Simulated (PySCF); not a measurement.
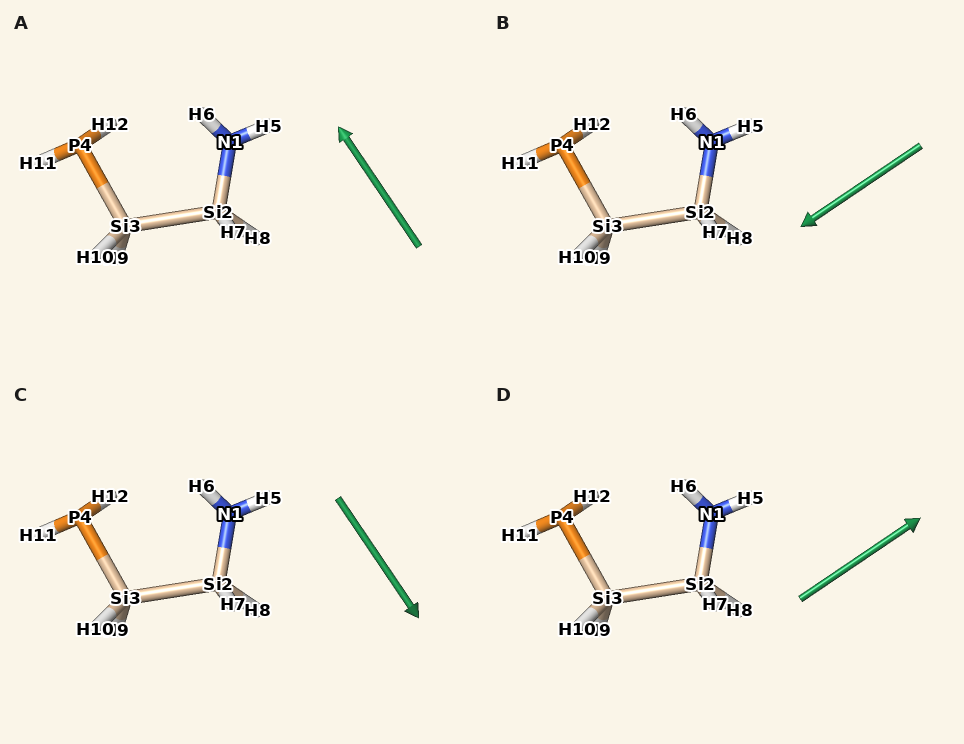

The same molecule four times, each with an arrow. Geometry: an end point of a reaction path computed with GFN2-xTB. Method: B3LYP/pcJ-1, gas phase (PySCF 2.14.0).

Which arrow points along the dipole moment, from the negative to the positive end?

D. The dipole moment is 0.90 D; it points from the side of H10 to the side of H5 (the outermost atoms at the two ends).

Cost: the B3LYP/pcJ-1 indirect spin-spin coupling run behind this (12 atoms in its input) took 37 s of wall time on one thread of Arm Neoverse V1, with a peak memory of 0.82 GiB. The host was shared, so the time is rough.
